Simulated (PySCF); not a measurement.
**CH8B2N2: core binding energies at several levels of theory**

How much do the core binding energies of CH8B2N2 (`BN(C)BN`) depend on the level of theory, and what does each level cost?

Programs: PySCF 2.14.0, with density-fitted response routines of our own. Each step states its level of theory. These are calculated values for one molecule in the gas phase, unless marked as measured. Atoms count from 0, in the outputs and in this text.

### Step 1. The starting structure

13 atoms, charge 0, multiplicity 1; geometry from: GFN2-xTB. The atoms were then displaced at random by about 0.01 Å, so the start is not that level's minimum.

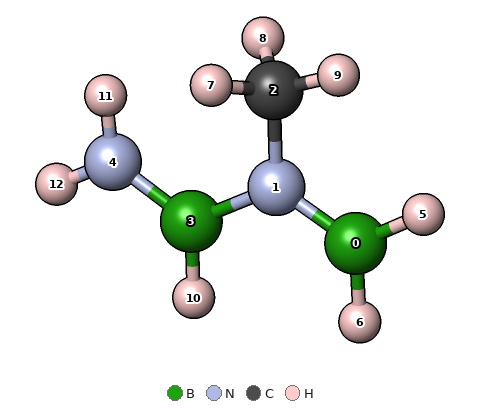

The starting geometry (boron green, nitrogen light blue, carbon dark grey, hydrogen pink), atoms numbered.

### Step 2. Relaxing the molecule at PBE0-D3(BJ)/def2-SVP

What the job is given:

```
{"job": {"xc": "PBE0", "basis": "def2-SVP", "d3": "d3bj", "grid": 1, "shake": 0.01, "kind": "geom"}, "charge": 0, "multiplicity": 1}
B     -1.180580     1.447260     0.259370
N     -0.376000     0.361150     0.072730
C     -0.938510    -0.981900     0.171910
B      1.073030     0.493260    -0.215560
N      1.845970    -0.633750    -0.396920
H     -2.344100     1.318120     0.490660
H     -0.744660     2.547880     0.168700
H     -0.406630    -1.530030     0.975750
H     -0.785960    -1.521760    -0.737260
H     -1.985710    -0.939240     0.412170
H      1.512820     1.548980    -0.289940
H      1.532770    -1.577320    -0.330920
H      2.803380    -0.549540    -0.591020
```

Launch:

```console
$ OMP_NUM_THREADS=1 python probes_run.py task.json out
```

One launch serves the whole session: the jobs run in the order shown.

The log of the run:

```text
step   0  E = -201.82190561  max force = 0.041118
step   1  E = -201.82884226  max force = 0.005596
step   2  E = -201.82900646  max force = 0.001507
step   3  E = -201.82900383  max force = 0.001678
step   4  E = -201.82902332  max force = 0.000451
step   5  E = -201.82902525  max force = 0.000400
optimisation converged
```

Run time: 32 s. Hardware: 1 thread of Arm Neoverse N1, shared host; peak memory 0.46 GiB.

Along the way:

```csv
step,energy from step 0 (eV),largest force component (eV/Å)
0,0.0000,2.1144
1,-0.1888,0.2878
2,-0.1932,0.0775
3,-0.1932,0.0863
4,-0.1937,0.0232
5,-0.1937,0.0206
```

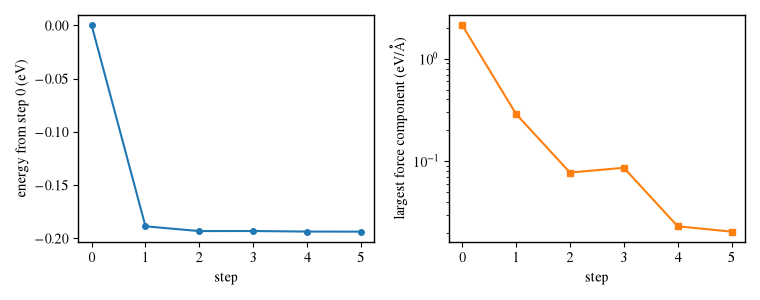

Energy and force, step by step.

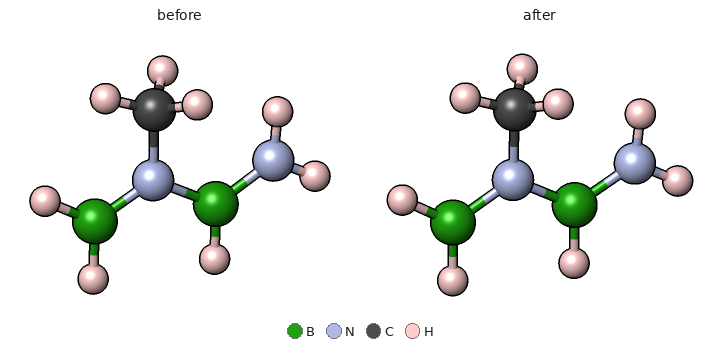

Before and after, at one scale.

Distances of close pairs at the start and the end, largest changes first:

```csv
bond,before (Å),after (Å),change (Å)
B3–H10,1.146,1.207,+0.061
B0–N1,1.364,1.407,+0.043
C2–H8,1.068,1.104,+0.036
N4–H12,0.981,1.010,+0.029
N1–B3,1.483,1.454,-0.029
C2–H9,1.075,1.098,+0.023
B3–N4,1.379,1.399,+0.021
B0–H6,1.187,1.208,+0.020
```

The next job starts from the end point, and lists it.

```csv
at the end point,value
point group (found at 0.08 Å tolerance),Cs
"rotational constants (GHz, main isotopes)","8.921, 3.938, 2.780"
dipole moment (D),3.35
```

### Step 3. X-ray photoelectron lines: SCAN, X2C

What the job is given:

```
{"job": {"kind": "xps"}, "charge": 0, "multiplicity": 1}
B     -1.858086     1.205964     0.577591
N     -1.041425     0.078327     0.373146
C     -1.584030    -1.264172     0.479124
B      0.368327     0.231519     0.050690
N      1.197123    -0.876862    -0.156514
H     -3.030045     1.045493     0.843065
H     -1.381753     2.311747     0.485655
H     -1.085592    -1.838306     1.279089
H     -1.458298    -1.824874    -0.463438
H     -2.656948    -1.226624     0.708897
H      0.835425     1.340243    -0.040871
H      0.901131    -1.841868    -0.095799
H      2.176801    -0.768235    -0.376421
```

Method: delta-SCF UKS SCAN, pcX-2 on the ionised atom, pcseg-1 elsewhere, spin-free X2C.

The log of the run:

```text
ground state, core basis on atom 0 (B), 141 functions
  cycle   1  E = -202.11065122  |g| = 4.90e-01
  cycle   2  E = -202.06551647  |g| = 6.59e-01
  cycle   3  E = -202.16862037  |g| = 1.18e-01
  cycle   4  E = -202.17216850  |g| = 2.63e-02
  cycle   5  E = -202.17229661  |g| = 1.28e-02
  cycle   6  E = -202.17233027  |g| = 4.28e-03
  cycle   7  E = -202.17233554  |g| = 8.06e-04
  cycle   8  E = -202.17233642  |g| = 3.41e-04
  E(ground) = -202.18531311 Eh
hole in B 1s of atom 0
  cycle   1  E = -194.58450239  |g| = 1.16e+00
  cycle   2  E = -192.61415097  |g| = 1.91e+00
  cycle   3  E = -194.69487954  |g| = 7.57e-01
  cycle   4  E = -194.97395103  |g| = 2.10e-01
  cycle   5  E = -194.98139575  |g| = 1.90e-01
  cycle   6  E = -194.99852295  |g| = 6.38e-02
  cycle   7  E = -195.00070239  |g| = 2.34e-02
  cycle   8  E = -195.00128172  |g| = 1.32e-02
  cycle   9  E = -195.00169088  |g| = 1.12e-02
  cycle  10  E = -195.00204434  |g| = 6.34e-03
  cycle  11  E = -195.00219780  |g| = 3.11e-03
  cycle  12  E = -195.00223323  |g| = 1.70e-03
  cycle  13  E = -195.00223640  |g| = 7.54e-04
  cycle  14  E = -195.00223701  |g| = 3.16e-04
  E(ion) = -195.01485880 Eh   <S^2> = 0.9567   hole on atom = 1.000   binding energy = 195.118 eV
ground state, core basis on atom 1 (N), 141 functions
  cycle   1  E = -202.19119042  |g| = 7.19e-02
  cycle   2  E = -202.19118117  |g| = 1.21e-02
  cycle   3  E = -202.19113132  |g| = 1.85e-02
  cycle   4  E = -202.19121920  |g| = 3.02e-03
  cycle   5  E = -202.19122181  |g| = 3.88e-04
  E(ground) = -202.20158067 Eh
hole in N 1s of atom 1
  cycle   1  E = -186.60762470  |g| = 1.87e+00
  cycle   2  E = -185.82209244  |g| = 2.17e+00
  cycle   3  E = -187.24355896  |g| = 4.47e-01
  cycle   4  E = -187.28044928  |g| = 2.84e-01
  cycle   5  E = -187.31824685  |g| = 6.87e-02
  cycle   6  E = -187.32035645  |g| = 8.62e-03
  cycle   7  E = -187.32039005  |g| = 3.78e-03
  cycle   8  E = -187.32039791  |g| = 1.40e-03
  cycle   9  E = -187.32039862  |g| = 5.75e-04
  cycle  10  E = -187.32039872  |g| = 1.83e-04
  E(ion) = -187.32904894 Eh   <S^2> = 0.7663   hole on atom = 1.000   binding energy = 404.702 eV
ground state, core basis on atom 2 (C), 141 functions
  cycle   1  E = -202.17887560  |g| = 5.64e-02
  cycle   2  E = -202.17883073  |g| = 1.79e-02
  cycle   3  E = -202.17873834  |g| = 2.66e-02
  cycle   4  E = -202.17890757  |g| = 2.44e-03
  cycle   5  E = -202.17890878  |g| = 2.69e-04
  E(ground) = -202.19089741 Eh
hole in C 1s of atom 2
  cycle   1  E = -190.90566174  |g| = 1.50e+00
  cycle   2  E = -190.04013293  |g| = 1.93e+00
  cycle   3  E = -191.40179312  |g| = 3.66e-01
  cycle   4  E = -191.44353048  |g| = 2.00e-01
  cycle   5  E = -191.45926791  |g| = 7.18e-02
  cycle   6  E = -191.46129439  |g| = 1.67e-02
  cycle   7  E = -191.46144324  |g| = 7.73e-03
  cycle   8  E = -191.46147448  |g| = 4.43e-03
  cycle   9  E = -191.46148635  |g| = 1.55e-03
  cycle  10  E = -191.46148886  |g| = 4.52e-04
  E(ion) = -191.47210175 Eh   <S^2> = 0.7708   hole on atom = 1.000   binding energy = 291.673 eV
ground state, core basis on atom 3 (B), 141 functions
  cycle   1  E = -202.17367972  |g| = 5.24e-02
  cycle   2  E = -202.17360246  |g| = 3.46e-02
  cycle   3  E = -202.17384097  |g| = 1.58e-02
  cycle   4  E = -202.17389773  |g| = 4.63e-03
  cycle   5  E = -202.17390179  |g| = 6.45e-04
  cycle   6  E = -202.17390273  |g| = 1.96e-04
  E(ground) = -202.18703226 Eh
hole in B 1s of atom 3
  cycle   1  E = -194.57184004  |g| = 1.17e+00
  cycle   2  E = -193.34627067  |g| = 1.73e+00
  cycle   3  E = -194.85749965  |g| = 4.19e-01
  cycle   4  E = -194.93416954  |g| = 2.82e-01
  cycle   5  E = -194.96692923  |g| = 1.49e-01
  cycle   6  E = -194.97741075  |g| = 3.38e-02
  cycle   7  E = -194.97798709  |g| = 1.68e-02
  cycle   8  E = -194.97818398  |g| = 8.86e-03
  cycle   9  E = -194.97828125  |g| = 4.85e-03
  cycle  10  E = -194.97833243  |g| = 2.24e-03
  cycle  11  E = -194.97833948  |g| = 9.84e-04
  cycle  12  E = -194.97834034  |g| = 3.92e-04
  E(ion) = -194.99126560 Eh   <S^2> = 0.8003   hole on atom = 1.000   binding energy = 195.807 eV
ground state, core basis on atom 4 (N), 141 functions
  cycle   1  E = -202.19159488  |g| = 7.20e-02
  cycle   2  E = -202.19158496  |g| = 1.17e-02
  cycle   3  E = -202.19152008  |g| = 2.06e-02
  cycle   4  E = -202.19161190  |g| = 1.13e-03
  cycle   5  E = -202.19161261  |g| = 3.10e-04
  E(ground) = -202.20178635 Eh
hole in N 1s of atom 4
  cycle   1  E = -186.60656320  |g| = 1.86e+00
  cycle   2  E = -185.74462986  |g| = 2.12e+00
  cycle   3  E = -187.20733402  |g| = 4.41e-01
  cycle   4  E = -187.24641138  |g| = 3.24e-01
  cycle   5  E = -187.29824941  |g| = 8.99e-02
  cycle   6  E = -187.30150997  |g| = 2.79e-02
  cycle   7  E = -187.30191129  |g| = 5.69e-03
  cycle   8  E = -187.30193157  |g| = 2.39e-03
  cycle   9  E = -187.30193508  |g| = 7.48e-04
  cycle  10  E = -187.30193570  |g| = 1.80e-04
  E(ion) = -187.31070654 Eh   <S^2> = 0.7640   hole on atom = 1.000   binding energy = 405.207 eV
```

Wall time 46 s (1 thread of Arm Neoverse N1, shared host); peak memory 0.49 GiB.

The holes in one table. −ε is the ground-state orbital energy:

```csv
hole,stands for,environment,ΔSCF (eV),−ε (eV),⟨S²⟩
B1s on B0,B0,"boron bonded to N, 2 H",195.12 (doubtful),179.5,0.957
N1s on N1,N1,"nitrogen bonded to C, 2 B",404.70,385.9,0.766
C1s on C2,C2,methyl carbon bonded to N,291.67,274.4,0.771
B1s on B3,B3,"boron bonded to 2 N, H",195.81,179.9,0.800
N1s on N4,N4,"nitrogen bonded to B, 2 H",405.21,385.9,0.764
```

Doubtful: the ion did not converge, its hole moved, or its ⟨S²⟩ is well above 0.75.

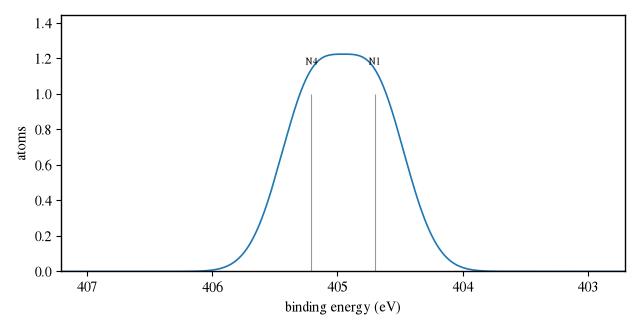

The N1s photoelectron lines, weighted by the number of atoms. Lines are broadened to a width of 0.60 eV (Gaussian).

### Step 4. Core holes by ΔSCF: B3LYP, X2C

The job, as its differences from that of step 3:

```diff
@@ -1,2 +1,2 @@
-{"job": {"kind": "xps"}, "charge": 0, "multiplicity": 1}
+{"job": {"kind": "xps", "xc": "B3LYP"}, "charge": 0, "multiplicity": 1}
 B     -1.858086     1.205964     0.577591
```

Level: delta-SCF UKS B3LYP, pcX-2 on the ionised atom, pcseg-1 elsewhere, spin-free X2C.

The log of the run:

```text
ground state, core basis on atom 0 (B), 141 functions
  cycle   1  E = -202.25625547  |g| = 4.17e-01
  cycle   2  E = -202.23740486  |g| = 5.24e-01
  cycle   3  E = -202.29876181  |g| = 8.46e-02
  cycle   4  E = -202.30043018  |g| = 2.05e-02
  cycle   5  E = -202.30051321  |g| = 9.16e-03
  cycle   6  E = -202.30053042  |g| = 2.26e-03
  cycle   7  E = -202.30053250  |g| = 2.49e-04
  E(ground) = -202.30024859 Eh
hole in B 1s of atom 0
  cycle   1  E = -194.69757276  |g| = 1.16e+00
  cycle   2  E = -192.96697622  |g| = 1.86e+00
  cycle   3  E = -194.86261469  |g| = 7.01e-01
  cycle   4  E = -195.09450128  |g| = 1.96e-01
  cycle   5  E = -195.10788066  |g| = 1.36e-01
  cycle   6  E = -195.11534557  |g| = 5.21e-02
  cycle   7  E = -195.11659065  |g| = 1.54e-02
  cycle   8  E = -195.11675763  |g| = 5.71e-03
  cycle   9  E = -195.11683898  |g| = 3.16e-03
  cycle  10  E = -195.11690761  |g| = 1.47e-03
  cycle  11  E = -195.11691959  |g| = 7.79e-04
  cycle  12  E = -195.11692063  |g| = 1.74e-04
  E(ion) = -195.11660723 Eh   <S^2> = 0.8005   hole on atom = 1.000   binding energy = 195.477 eV
ground state, core basis on atom 1 (N), 141 functions
  cycle   1  E = -202.31548263  |g| = 5.40e-02
  cycle   2  E = -202.31536147  |g| = 3.17e-02
  cycle   3  E = -202.31541243  |g| = 2.82e-02
  cycle   4  E = -202.31557302  |g| = 2.37e-03
  cycle   5  E = -202.31557652  |g| = 2.47e-04
  E(ground) = -202.31538629 Eh
hole in N 1s of atom 1
  cycle   1  E = -186.74207267  |g| = 1.88e+00
  cycle   2  E = -186.11766866  |g| = 2.10e+00
  cycle   3  E = -187.40456639  |g| = 3.45e-01
  cycle   4  E = -187.43131667  |g| = 1.96e-01
  cycle   5  E = -187.44761784  |g| = 4.41e-02
  cycle   6  E = -187.44839154  |g| = 4.31e-03
  cycle   7  E = -187.44840042  |g| = 1.91e-03
  cycle   8  E = -187.44840282  |g| = 6.35e-04
  cycle   9  E = -187.44840330  |g| = 2.43e-04
  E(ion) = -187.44816593 Eh   <S^2> = 0.7590   hole on atom = 1.000   binding energy = 404.558 eV
ground state, core basis on atom 2 (C), 141 functions
  cycle   1  E = -202.30510742  |g| = 4.94e-02
  cycle   2  E = -202.30487548  |g| = 4.43e-02
  cycle   3  E = -202.30520122  |g| = 1.88e-02
  cycle   4  E = -202.30527135  |g| = 4.57e-03
  cycle   5  E = -202.30527485  |g| = 3.06e-04
  E(ground) = -202.30526680 Eh
hole in C 1s of atom 2
  cycle   1  E = -191.03477725  |g| = 1.51e+00
  cycle   2  E = -190.43089959  |g| = 1.79e+00
  cycle   3  E = -191.54958804  |g| = 2.81e-01
  cycle   4  E = -191.57971293  |g| = 9.15e-02
  cycle   5  E = -191.58276203  |g| = 4.20e-02
  cycle   6  E = -191.58347001  |g| = 8.05e-03
  cycle   7  E = -191.58350734  |g| = 2.13e-03
  cycle   8  E = -191.58351001  |g| = 1.56e-03
  cycle   9  E = -191.58351129  |g| = 4.46e-04
  E(ion) = -191.58351388 Eh   <S^2> = 0.7603   hole on atom = 1.000   binding energy = 291.754 eV
ground state, core basis on atom 3 (B), 141 functions
  cycle   1  E = -202.30218306  |g| = 3.34e-02
  cycle   2  E = -202.30219341  |g| = 1.20e-02
  cycle   3  E = -202.30220444  |g| = 1.02e-02
  cycle   4  E = -202.30222641  |g| = 1.99e-03
  cycle   5  E = -202.30222767  |g| = 2.50e-04
  E(ground) = -202.30209685 Eh
hole in B 1s of atom 3
  cycle   1  E = -194.68415494  |g| = 1.18e+00
  cycle   2  E = -194.12498232  |g| = 1.47e+00
  cycle   3  E = -195.03325296  |g| = 3.51e-01
  cycle   4  E = -195.07719442  |g| = 2.00e-01
  cycle   5  E = -195.09393645  |g| = 5.01e-02
  cycle   6  E = -195.09477783  |g| = 2.66e-02
  cycle   7  E = -195.09510180  |g| = 5.03e-03
  cycle   8  E = -195.09511944  |g| = 1.78e-03
  cycle   9  E = -195.09512446  |g| = 9.51e-04
  cycle  10  E = -195.09512682  |g| = 4.06e-04
  E(ion) = -195.09492924 Eh   <S^2> = 0.7639   hole on atom = 1.000   binding energy = 196.117 eV
ground state, core basis on atom 4 (N), 141 functions
  cycle   1  E = -202.31675961  |g| = 5.35e-02
  cycle   2  E = -202.31671950  |g| = 2.25e-02
  cycle   3  E = -202.31672347  |g| = 2.25e-02
  cycle   4  E = -202.31682655  |g| = 2.40e-03
  cycle   5  E = -202.31682916  |g| = 3.46e-04
  E(ground) = -202.31660367 Eh
hole in N 1s of atom 4
  cycle   1  E = -186.73997765  |g| = 1.87e+00
  cycle   2  E = -186.35751212  |g| = 1.92e+00
  cycle   3  E = -187.39601354  |g| = 2.99e-01
  cycle   4  E = -187.41115948  |g| = 1.95e-01
  cycle   5  E = -187.42822965  |g| = 2.76e-02
  cycle   6  E = -187.42852319  |g| = 6.21e-03
  cycle   7  E = -187.42854595  |g| = 1.69e-03
  cycle   8  E = -187.42854779  |g| = 5.01e-04
  cycle   9  E = -187.42854831  |g| = 2.32e-04
  E(ion) = -187.42826411 Eh   <S^2> = 0.7580   hole on atom = 1.000   binding energy = 405.132 eV
```

It took 47 s on 1 thread of Arm Neoverse N1, shared host; peak memory 0.54 GiB.

The holes in one table. −ε is the ground-state orbital energy:

```csv
hole,stands for,environment,ΔSCF (eV),−ε (eV),⟨S²⟩
B1s on B0,B0,"boron bonded to N, 2 H",195.48,183.2,0.800
N1s on N1,N1,"nitrogen bonded to C, 2 B",404.56,389.6,0.759
C1s on C2,C2,methyl carbon bonded to N,291.75,277.8,0.760
B1s on B3,B3,"boron bonded to 2 N, H",196.12,183.6,0.764
N1s on N4,N4,"nitrogen bonded to B, 2 H",405.13,389.7,0.758
```

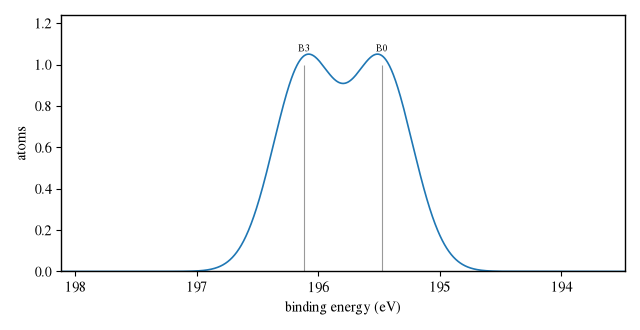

The B1s photoelectron lines, weighted by the number of atoms. Lines are broadened to a width of 0.60 eV (Gaussian).

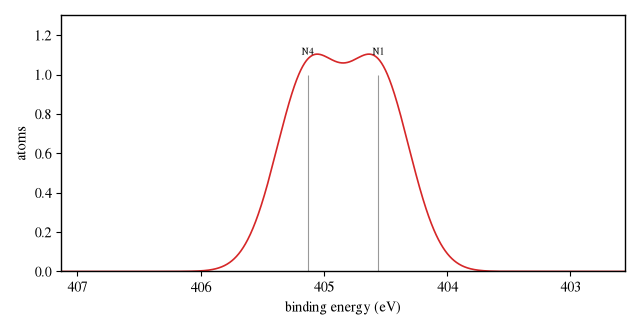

The N1s photoelectron lines, weighted by the number of atoms. Lines are broadened to a width of 0.60 eV (Gaussian).

(Part 1 of 3 ends here.)
